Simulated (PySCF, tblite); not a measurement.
# C₆H₁₀FN: deprotonation, part 2 of 3

tblite 0.8.0 and PySCF 2.14.0. Atoms count from 0.

### Step 7. Vibrational analysis with GFN2-xTB

What the job is given:

```
{"job": {"kind": "ir", "xc": "GFN2-xTB", "basis": "xTB"}, "charge": -1, "multiplicity": 1}
C     -2.633382    -0.082343     0.031383
C     -1.270382     0.502659    -0.328419
C     -0.147980    -0.468808     0.062922
F     -0.278372    -1.576709    -0.943988
C      1.223740     0.164538    -0.369124
C      2.367966    -0.755862     0.078392
C      1.412418     1.468084     0.175940
N      1.583464     2.521668     0.611720
H     -3.447055     0.600363    -0.229139
H     -2.781300    -1.020322    -0.500546
H     -2.675296    -0.288337     1.099634
H     -1.117442     1.433221     0.231979
H     -1.275327     0.765667    -1.406011
H      1.265058     0.277101    -1.471092
H      3.339411    -0.395257    -0.270530
H      2.381717    -0.820351     1.164777
H      2.189758    -1.750875    -0.322380
```

The log of the run:

```text
mode    cm-1     km/mol
  1      54.7      6.93
  2      86.9      1.31
  3     127.9      5.14
  4     184.1      0.29
  5     192.0      6.88
  6     204.0      1.44
  7     213.0      4.33
  8     293.8      8.27
  9     347.0      6.62
 10     399.0      1.37
 11     434.9      7.08
 12     524.1      7.97
 13     558.8      8.15
 14     713.1     80.52
 15     806.8     27.76
 16     838.3     27.83
 17     914.3     23.53
 18     955.5     28.25
 19    1027.0      3.52
 20    1050.7      7.91
 21    1063.9      0.53
 22    1081.7      2.85
 23    1099.6     13.39
 24    1130.1      6.78
 25    1176.4     22.24
 26    1268.6     10.82
 27    1283.3      1.44
 28    1322.7     14.92
 29    1388.2      2.36
 30    1394.7      2.69
 31    1485.0      6.82
 32    1494.0      0.25
 33    1504.9      3.28
 34    1505.5      1.02
 35    1517.6      1.17
 36    2339.5    517.63
 37    2722.2    117.91
 38    2734.3    206.20
 39    2918.5     72.25
 40    2940.9    180.49
 41    2948.2     99.44
 42    3011.1     71.77
 43    3021.5     46.88
 44    3021.9     48.68
 45    3034.1     29.34
ZPE 348.916  H(298)-E 376.947  G(298)-E 259.299 kJ/mol  S 394.59 J/(mol K)
```

The strongest bands and the atoms that carry them (share of the mass-weighted mode):

```csv
cm⁻¹,km/mol,atoms
713,80.5,"C2 37 %, F3 28 %, H11 11 %"
2340,517.6,"C6 61 %, N7 38 %"
2722,117.9,"H12 83 %, H13 10 %"
2734,206.2,H13 83 %
2918,72.2,H11 90 %
2941,180.5,H8 88 %
2948,99.4,H14 91 %
3011,71.8,"H10 79 %, H9 12 %"
```

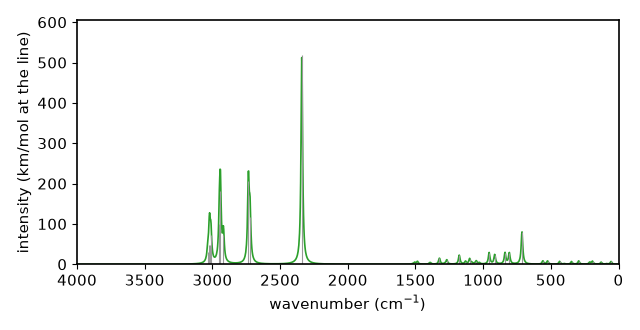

The infrared spectrum from these modes, unscaled. Lines are broadened to a width of 14 cm⁻¹ (Lorentzian).

### Step 8. Optimising the geometry at PBE0-D3(BJ)/def2-SVP

This step treats C₆H₉FN−, `CC[C-](F)[C@H](C)C#N`.

The job, as its differences from that of step 7:

```diff
@@ -1,2 +1,2 @@
-{"job": {"kind": "ir", "xc": "GFN2-xTB", "basis": "xTB"}, "charge": -1, "multiplicity": 1}
+{"job": {"xc": "PBE0", "basis": "def2-SVP", "d3": "d3bj", "grid": 1, "kind": "geom"}, "charge": -1, "multiplicity": 1}
 C     -2.633382    -0.082343     0.031383
```

The log of the run:

```text
step   0  E = -387.87200080  max force = 0.031769
step   1  E = -387.87653507  max force = 0.004388
step   2  E = -387.87675701  max force = 0.001459
step   3  E = -387.87682045  max force = 0.000575
step   4  E = -387.87684183  max force = 0.000532
step   5  E = -387.87685453  max force = 0.000364
optimisation converged
```

Run time: 1.7 min. Hardware: 1 thread of Intel Xeon at 2.50GHz, shared host; peak memory 0.73 GiB.

Step by step:

```csv
step,energy from step 0 (eV),largest force component (eV/Å)
0,0.0000,1.6336
1,-0.1234,0.2256
2,-0.1294,0.0750
3,-0.1311,0.0296
4,-0.1317,0.0274
5,-0.1321,0.0187
```

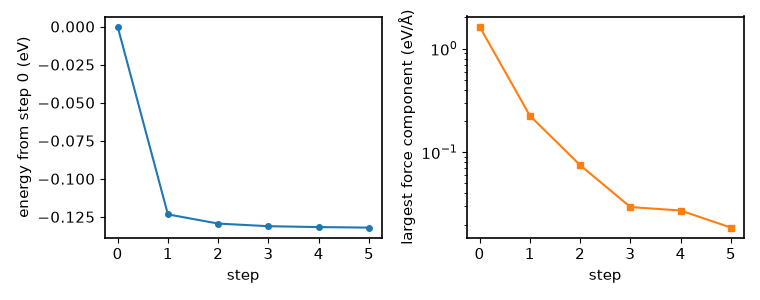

Energy and force, step by step.

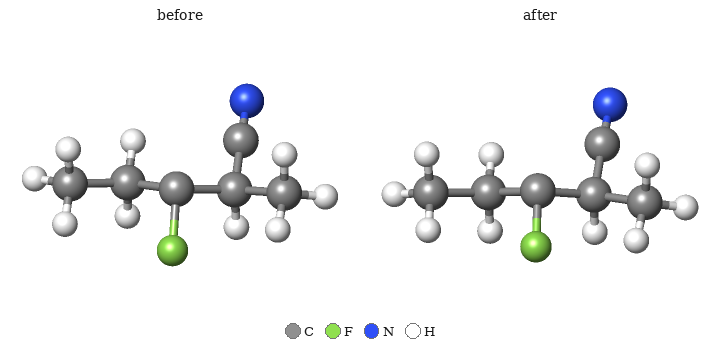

The geometry before (left) and after (right).

Close pairs (by a distance rule), those that changed most:

```csv
bond,before (Å),after (Å),change (Å)
C2–C4,1.571,1.522,-0.049
C2–F3,1.503,1.462,-0.041
C4–C6,1.425,1.462,+0.036
C1–C2,1.535,1.504,-0.031
C4–H13,1.108,1.132,+0.023
C1–H12,1.109,1.129,+0.020
C0–H10,1.089,1.102,+0.014
C0–H9,1.088,1.102,+0.013
```

The end geometry stands in the next job.

```csv
at the end point,value
point group (found at 0.08 Å tolerance),C1
"rotational constants (GHz, main isotopes)","2.812, 1.479, 1.020"
```

### Step 9. Single point (C6H9FN−, CC[C-](F)[C@H](C)C#N): PBE0-D3(BJ)/ma-def2-SVP

Geometry: PBE0-D3(BJ)/def2-SVP.

What the job is given:

```
{"job": {"kind": "sp", "xc": "PBE0", "basis": "ma-def2-SVP", "d3": "d3bj", "grid": 2}, "charge": -1, "multiplicity": 1}
C     -2.635141    -0.114839     0.016544
C     -1.273266     0.454923    -0.359344
C     -0.131766    -0.372912     0.163589
F     -0.214705    -1.611780    -0.607632
C      1.192491     0.200075    -0.321560
C      2.362313    -0.731713     0.014138
C      1.427988     1.525117     0.248613
N      1.639712     2.581823     0.679972
H     -3.475079     0.486866    -0.376707
H     -2.725373    -1.137245    -0.383395
H     -2.724660    -0.184984     1.113151
H     -1.176494     1.479023     0.045142
H     -1.240310     0.562042    -1.482754
H      1.208403     0.352675    -1.443068
H      3.324969    -0.360847    -0.377066
H      2.425860    -0.860068     1.105444
H      2.136485    -1.710561    -0.430026
```

The log of the run:

```text
coarse grid: 14248 points
cycle   1  E = -387.7334681594  dE =  6.096e-01  |g| = 6.566e-01  |ddm| = 6.308e+00
cycle   2  E = -387.5051971341  dE =  2.283e-01  |g| = 1.204e+00  |ddm| = 1.621e+02
cycle   3  E = -387.8439995964  dE = -3.388e-01  |g| = 1.535e-01  |ddm| = 1.528e+02
cycle   4  E = -387.8490887289  dE = -5.089e-03  |g| = 6.095e-02  |ddm| = 2.488e+00
cycle   5  E = -387.8496868892  dE = -5.982e-04  |g| = 3.528e-02  |ddm| = 5.171e-01
cycle   6  E = -387.8499482451  dE = -2.614e-04  |g| = 6.793e-03  |ddm| = 7.810e-01
cycle   7  E = -387.8499581952  dE = -9.950e-06  |g| = 2.720e-03  |ddm| = 1.053e-01
final grid: 138192 points
cycle   8  E = -387.9050169810  dE = -4.348e-05  |g| = 6.271e-03  |ddm| = 5.792e-01
cycle   9  E = -387.9050090540  dE =  7.927e-06  |g| = 8.754e-03  |ddm| = 2.371e-01
cycle  10  E = -387.9050259707  dE = -1.692e-05  |g| = 2.410e-03  |ddm| = 6.043e-02
cycle  11  E = -387.9050272730  dE = -1.302e-06  |g| = 3.217e-04  |ddm| = 8.991e-03
cycle  12  E = -387.9050272938  dE = -2.074e-08  |g| = 1.545e-04  |ddm| = 1.718e-02
cycle  13  E = -387.9050272992  dE = -5.467e-09  |g| = 3.952e-05  |ddm| = 2.386e-03
converged SCF energy = -387.9050272992
```

Run time: 20 s. Hardware: 1 thread of Intel Xeon at 2.50GHz, shared host; peak memory 0.65 GiB.

### Step 10. Single point (C6H10FN): PBE0-D3(BJ)/ma-def2-SVP in 1,4-dioxane

Geometry: PBE0-D3(BJ)/def2-SVP.

What the job is given:

```
{"job": {"kind": "sp", "xc": "PBE0", "basis": "ma-def2-SVP", "d3": "d3bj", "grid": 2, "solvent": "1,4-dioxane"}, "charge": 0, "multiplicity": 1}
C     -2.644255    -0.082426     0.014362
C     -1.298413     0.504067    -0.378028
C     -0.135384    -0.367995     0.042991
F     -0.254879    -1.604612    -0.561017
C      1.242977     0.188451    -0.345647
C      2.373382    -0.783105    -0.005042
C      1.453188     1.486396     0.292466
N      1.616840     2.502252     0.822478
H     -3.470525     0.550612    -0.339416
H     -2.772805    -1.085272    -0.417606
H     -2.736532    -0.172290     1.108189
H     -1.163299     1.500880     0.071618
H     -1.243518     0.640773    -1.471634
H     -0.157366    -0.534888     1.135880
H      1.227781     0.360763    -1.436526
H      3.342812    -0.389880    -0.339962
H      2.427033    -0.954644     1.080167
H      2.186589    -1.743593    -0.502053
```

The log of the run:

```text
final grid: 143568 points
cycle   1  E = -388.5438749999  dE =  7.317e-05  |g| = 4.458e-02  |ddm| = 2.215e-01
cycle   2  E = -388.5419514869  dE =  1.924e-03  |g| = 1.039e-01  |ddm| = 2.005e-01
cycle   3  E = -388.5443133830  dE = -2.362e-03  |g| = 1.685e-03  |ddm| = 1.248e-01
cycle   4  E = -388.5443138729  dE = -4.899e-07  |g| = 7.818e-04  |ddm| = 4.849e-03
cycle   5  E = -388.5443139699  dE = -9.698e-08  |g| = 2.135e-04  |ddm| = 1.117e-03
cycle   6  E = -388.5443139784  dE = -8.482e-09  |g| = 5.929e-05  |ddm| = 5.786e-04
converged SCF energy = -388.5443139784
```

Run time: 19 s. Hardware: 1 thread of Intel Xeon at 2.50GHz, shared host; peak memory 0.85 GiB.

### Step 11. Single point (C6H9FN−, CC[C-](F)[C@H](C)C#N): PBE0-D3(BJ)/ma-def2-SVP in 1,4-dioxane

Geometry: PBE0-D3(BJ)/def2-SVP.

What the job is given:

```
{"job": {"kind": "sp", "xc": "PBE0", "basis": "ma-def2-SVP", "d3": "d3bj", "grid": 2, "solvent": "1,4-dioxane"}, "charge": -1, "multiplicity": 1}
C     -2.635141    -0.114839     0.016544
C     -1.273266     0.454923    -0.359344
C     -0.131766    -0.372912     0.163589
F     -0.214705    -1.611780    -0.607632
C      1.192491     0.200075    -0.321560
C      2.362313    -0.731713     0.014138
C      1.427988     1.525117     0.248613
N      1.639712     2.581823     0.679972
H     -3.475079     0.486866    -0.376707
H     -2.725373    -1.137245    -0.383395
H     -2.724660    -0.184984     1.113151
H     -1.176494     1.479023     0.045142
H     -1.240310     0.562042    -1.482754
H      1.208403     0.352675    -1.443068
H      3.324969    -0.360847    -0.377066
H      2.425860    -0.860068     1.105444
H      2.136485    -1.710561    -0.430026
```

The log of the run:

```text
final grid: 138192 points
cycle   1  E = -387.9499647553  dE = -6.472e-04  |g| = 3.548e-02  |ddm| = 6.153e+00
cycle   2  E = -387.9495919969  dE =  3.728e-04  |g| = 5.194e-02  |ddm| = 9.322e-01
cycle   3  E = -387.9503260749  dE = -7.341e-04  |g| = 4.929e-03  |ddm| = 9.191e-01
cycle   4  E = -387.9503301751  dE = -4.100e-06  |g| = 2.768e-03  |ddm| = 7.624e-02
cycle   5  E = -387.9503318514  dE = -1.676e-06  |g| = 7.442e-04  |ddm| = 2.056e-02
cycle   6  E = -387.9503319877  dE = -1.363e-07  |g| = 2.576e-04  |ddm| = 2.849e-02
cycle   7  E = -387.9503320025  dE = -1.482e-08  |g| = 8.331e-05  |ddm| = 9.539e-03
cycle   8  E = -387.9503320040  dE = -1.540e-09  |g| = 1.849e-05  |ddm| = 3.021e-03
converged SCF energy = -387.9503320040
```

Run time: 28 s. Hardware: 1 thread of Intel Xeon at 2.50GHz, shared host; peak memory 0.81 GiB.

### Step 12. Geometry optimisation with GFN2-xTB

This step treats C₆H₉FN−, `[CH2-]C[C@@H](F)[C@H](C)C#N`.

What the job is given:

```
{"job": {"kind": "relax", "xc": "GFN2-xTB", "basis": "xTB"}, "charge": -1, "multiplicity": 1}
C     -2.628000    -0.088500     0.009100
C     -1.309100     0.512700    -0.401000
C     -0.117900    -0.375600     0.046200
F     -0.257400    -1.590000    -0.581600
C      1.239800     0.184600    -0.334300
C      2.362400    -0.784800    -0.013800
C      1.453600     1.492200     0.281500
N      1.628300     2.511300     0.827500
H     -2.763800    -1.092100    -0.418800
H     -2.745900    -0.175000     1.113500
H     -1.170200     1.496900     0.064700
H     -1.252000     0.634100    -1.471800
H     -0.168500    -0.532500     1.152500
H      1.235200     0.358800    -1.445400
H      3.335300    -0.373000    -0.339500
H      2.420700    -0.952700     1.101200
H      2.187800    -1.737400    -0.499100
```

The log of the run:

```text
step      E/eV     max force
  0    -684.49243    1.739
  1    -684.59379    0.849
  2    -684.59855    2.147
  3    -684.62539    0.310
  4    -684.63444    0.347
  5    -684.64437    0.256
  6    -684.64719    0.151
  7    -684.65070    0.163
  8    -684.65423    0.243
  9    -684.65831    0.224
 10    -684.66158    0.133
 11    -684.66424    0.112
 12    -684.66664    0.134
 13    -684.66931    0.183
 14    -684.67177    0.142
 15    -684.67351    0.088
 16    -684.67482    0.093
 17    -684.67594    0.095
 18    -684.67692    0.086
 19    -684.67773    0.065
 20    -684.67837    0.073
 21    -684.67892    0.061
 22    -684.67943    0.054
 23    -684.67989    0.053
 24    -684.68025    0.047
 25    -684.68053    0.038
 26    -684.68073    0.031
 27    -684.68090    0.033
 28    -684.68108    0.033
 29    -684.68129    0.047
 30    -684.68156    0.051
 31    -684.68182    0.037
 32    -684.68202    0.038
 33    -684.68217    0.038
 34    -684.68234    0.034
 35    -684.68258    0.052
 36    -684.68288    0.061
 37    -684.68316    0.046
 38    -684.68341    0.035
 39    -684.68365    0.043
 40    -684.68388    0.043
 41    -684.68408    0.035
 42    -684.68425    0.035
 43    -684.68442    0.030
 44    -684.68463    0.049
 45    -684.68486    0.053
 46    -684.68508    0.041
 47    -684.68528    0.041
 48    -684.68546    0.033
 49    -684.68563    0.044
 50    -684.68576    0.028
 51    -684.68583    0.020
 52    -684.68588    0.016
 53    -684.68593    0.024
 54    -684.68598    0.019
 55    -684.68601    0.016
 56    -684.68604    0.015
 57    -684.68608    0.024
 58    -684.68613    0.029
 59    -684.68619    0.022
 60    -684.68626    0.017
 61    -684.68633    0.021
 62    -684.68639    0.023
 63    -684.68644    0.018
 64    -684.68648    0.012
 65    -684.68651    0.014
 66    -684.68654    0.016
 67    -684.68655    0.012
 68    -684.68656    0.008
```

Along the way: (not every step is listed)

```csv
step,energy from step 0 (eV),largest force (eV/Å)
0,0.0000,1.7387
1,-0.1014,0.8488
2,-0.1061,2.1467
3,-0.1330,0.3097
4,-0.1420,0.3471
5,-0.1519,0.2557
6,-0.1548,0.1506
7,-0.1583,0.1634
8,-0.1618,0.2428
13,-0.1769,0.1833
18,-0.1845,0.0857
23,-0.1875,0.0525
28,-0.1886,0.0335
33,-0.1897,0.0375
38,-0.1910,0.0354
43,-0.1920,0.0305
48,-0.1930,0.0332
53,-0.1935,0.0240
58,-0.1937,0.0292
63,-0.1940,0.0184
64,-0.1940,0.0120
65,-0.1941,0.0145
66,-0.1941,0.0158
67,-0.1941,0.0117
68,-0.1941,0.0083
```

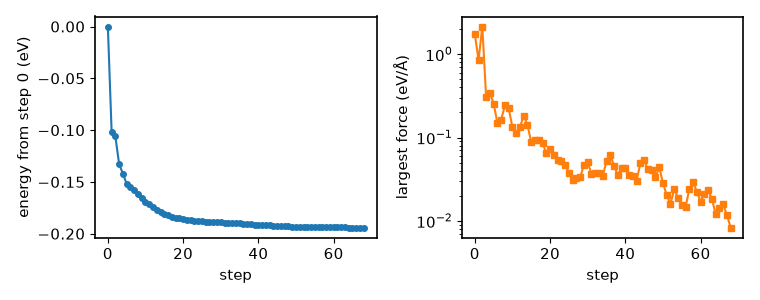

Energy and largest force along the relaxation.

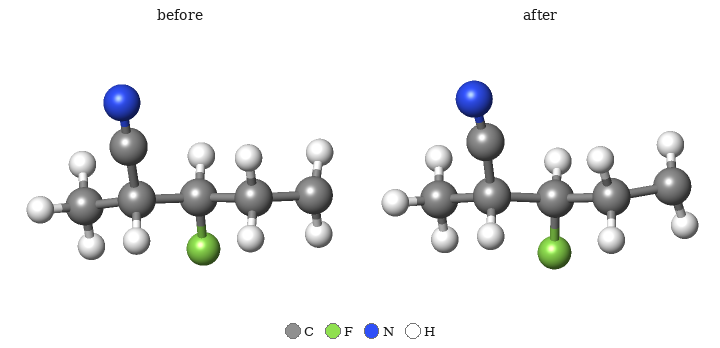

Before and after, at one scale.

Close pairs (by a distance rule), those that changed most:

```csv
bond,before (Å),after (Å),change (Å)
C2–C4,1.517,1.566,+0.049
C5–H15,1.129,1.089,-0.040
C4–H13,1.125,1.099,-0.026
C4–C6,1.461,1.437,-0.024
C2–F3,1.374,1.397,+0.022
C1–H11,1.079,1.099,+0.020
C2–H12,1.119,1.099,-0.019
C4–C5,1.517,1.533,+0.015
```

The final coordinates are the input of the step that follows.

(Continued in part 3 of 3.)
